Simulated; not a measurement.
# Geometry relaxation of Cl₂

- system: Cl₂
- method: RKS PBE0-D4/def2-TZVPD

Figures and captions count atoms from 1; the log counts them from 0 in places.

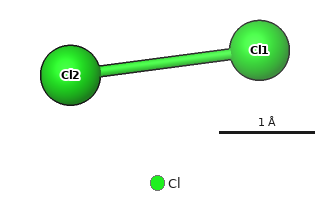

The starting structure (ball-and-stick view, seen at an oblique angle; atoms are numbered from 1 in the order of the input). Bond lengths as drawn: Cl–Cl 2.04 Å.

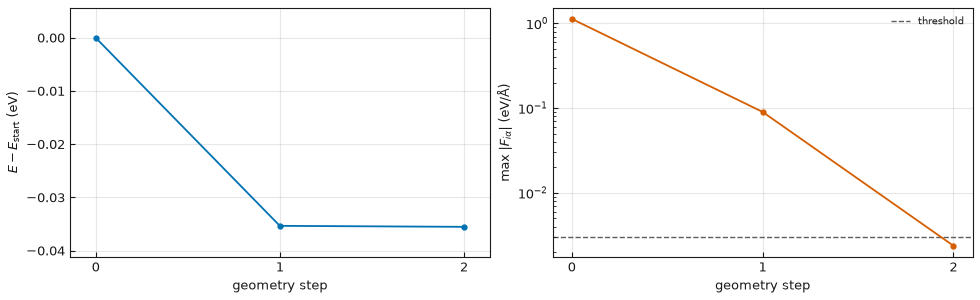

Progress of the relaxation, step by step (the first geometry is step 0 here and step 1 in the log).

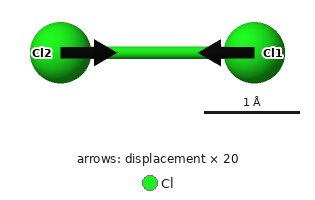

The starting structure with the displacements as black arrows, magnified 20 times (ball-and-stick view, seen on its broad side). The two geometries are laid on each other by the best rigid fit. After 2 geometry steps the energy has fallen by 0.036 eV. The largest force component goes from 1.1 to 0.0024 eV/Å. The largest moves after the best rigid fit, 0.030 Å, are those of Cl1 and Cl2. Distances before and after: Cl1–Cl2 2.040 → 1.980 Å. (Atoms are counted from 1 in the order of the input.)

The input and output of the run follow.

## Input
```yaml
crystal:
  periodic: [false, false, false]
  atoms:
    - { symbol: Cl, position_ang: [0.0, 0.0, 0.0] }
    - { symbol: Cl, position_ang: [2.04, 0.0, 0.0] }
basis:
  gaussian: { orbitals: def2-TZVPD }
hamiltonian:
  xc: pbe0
  dispersion: d4
output:
  forces: true
relax:
  f_tol: 0.003
  max_steps: 120
```

Launched with:
```bash
dft run input.yaml --threads 1 --pin off --max-ram 2560MiB --backend cpu --events-out ev --progress --plain --runs-dir out
```

## Log
```
The last accepted step is kept in [file] (removed where the run ends without a failure and the disk answers)
Engine: dft, aarch64-unknown-linux-gnu
Functional definition: PBE0
  parameter a = 0.25
  parameter kappa = 0.804
  parameter beta = 0.06672455060314922
  exchange = (1 - a)*pbe_x(kappa = kappa, mu = beta*pi^2/3) + a*exact_x
  correlation = pbe_c(beta = beta)
616 factors; their error is unknown
mean field evaluation 1: about -25036.7514 eV, gradient 7.6e0 eV
mean field evaluation 2: about -25036.8283 eV, gradient 4.1e0 eV
mean field evaluation 4: about -25036.8594 eV, gradient 2.5e-1 eV
mean field evaluation 8: about -25036.9172 eV, gradient 2.1e-3 eV
mean field -25036.91724502 eV, -920.0897381223 hartree, gradient 3.0e-6 eV, S^2 0.000000; 0 other end points of the search recorded, 0 dependent functions left out
the calculation of the forces begins
reference -25036.91728363 eV, -920.0897395413 hartree; 17, 17 occupied and 75, 75 virtual orbitals, 616 factors
relax step   1: F+E_penalty+E_count = -25036.94219350 eV  Δ(F+E_penalty+E_count) = +0.000e0 eV  max|allowed force component| = 1.132e0 eV/Å  Δτ_max = 0.0000 Å  (26 SCF iters, accepted)
these checks for a lower state are left out or cut short: starts, cluster_reference, orbital_swaps, neighbouring_geometries, increment
616 factors; their error is unknown
mean field evaluation 16: about -25036.9525 eV, gradient 7.9e-2 eV
mean field -25036.95253460 eV, -920.0910349906 hartree, gradient 5.1e-5 eV, S^2 0.000000; 0 other end points of the search recorded, 0 dependent functions left out
the calculation of the forces begins
reference -25036.95257352 eV, -920.0910364207 hartree; 17, 17 occupied and 75, 75 virtual orbitals, 616 factors
relax step   2: F+E_penalty+E_count = -25036.97753286 eV  Δ(F+E_penalty+E_count) = -3.534e-2 eV  max|allowed force component| = 9.017e-2 eV/Å  Δτ_max = 0.0320 Å  (25 SCF iters, accepted)
these checks for a lower state are left out or cut short: starts, cluster_reference, orbital_swaps, neighbouring_geometries, increment
616 factors; their error is unknown
mean field -25036.95272213 eV, -920.0910418820 hartree, gradient 4.5e-5 eV, S^2 0.000000; 0 other end points of the search recorded, 0 dependent functions left out
the calculation of the forces begins
reference -25036.95276102 eV, -920.0910433113 hartree; 17, 17 occupied and 75, 75 virtual orbitals, 616 factors
relax step   3: F+E_penalty+E_count = -25036.97771736 eV  Δ(F+E_penalty+E_count) = -1.845e-4 eV  max|allowed force component| = 2.371e-3 eV/Å  Δτ_max = 0.0021 Å  (27 SCF iters, accepted)
616 factors; their error is unknown
mean field evaluation 32: about -25036.8961 eV, gradient 1.1e-2 eV
mean field -25036.95272213 eV, -920.0910418820 hartree, gradient 4.5e-5 eV, S^2 0.000000; 1 other end points of the search recorded, 0 dependent functions left out
the calculation of the forces begins
reference -25036.95276102 eV, -920.0910433113 hartree; 17, 17 occupied and 75, 75 virtual orbitals, 616 factors
Total energy: -25036.97775625 eV, -920.0919618692 hartree
Atom 0 at     0.029891     0.000000     0.000000 Å, force     0.002371     0.000000    -0.000000 eV/Å
Atom 1 at     2.010109    -0.000000    -0.000000 Å, force    -0.002371     0.000000     0.000000 eV/Å
Dipole moment:    -0.000000     0.000000    -0.000000 e Å
```

## Trajectory as extended XYZ (Å, eV, eV/Å), 3 frames, from step=1 to step=3
```
2
Properties=species:S:1:pos:R:3:forces:R:3 step=1 energy=-25036.94219
Cl    0.0000    0.0000    0.0000    1.1321   0.0000   0.0000
Cl    2.0400    0.0000    0.0000   -1.1321   0.0000   0.0000
2
Properties=species:S:1:pos:R:3:forces:R:3 step=2 energy=-25036.97753
Cl    0.0320    0.0000    0.0000   -0.0902   0.0000   0.0000
Cl    2.0080    0.0000    0.0000    0.0902   0.0000   0.0000
2
Properties=species:S:1:pos:R:3:forces:R:3 step=3 energy=-25036.97772
Cl    0.0299    0.0000    0.0000    0.0024   0.0000   0.0000
Cl    2.0101    0.0000    0.0000   -0.0024   0.0000   0.0000
```

## Summary

```csv
quantity,value
outcome,converged
total energy,−25036.9778 eV
mean-field energy,−25036.9528 eV
largest force (length of the vector) at the end,0.002 eV/Å
hardware,"1 thread of Arm Neoverse V2, 112 GiB of memory available, shared host"
wall time,5.4 s
peak memory,0.13 GiB
```
